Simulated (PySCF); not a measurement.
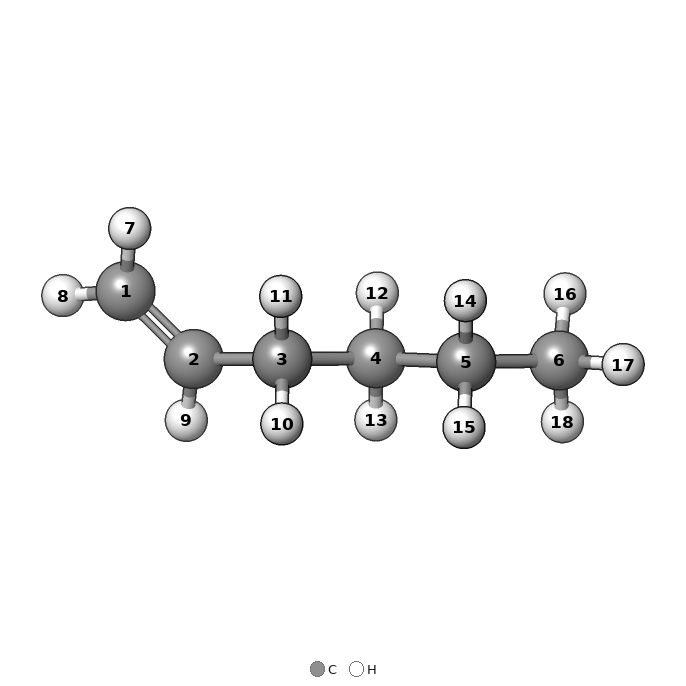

The computed structure is the end point of a PBE0-D3(BJ)/def2-SVP optimisation. No frequency run is at hand to confirm it as a minimum.

Give the bond lengths. Leave out bonds to hydrogen.

```tsv
bond	length (Å)	order
C1–C2	1.334	double
C2–C3	1.495	single
C3–C4	1.528	single
C4–C5	1.523	single
C5–C6	1.520	single
```

Run time: the PBE0-D3(BJ)/def2-SVP geometry optimisation behind this (18 atoms in its input) took 48 s (wall time) on one thread of Arm Neoverse V2, with a peak memory of 0.55 GiB. The host was shared with other jobs.
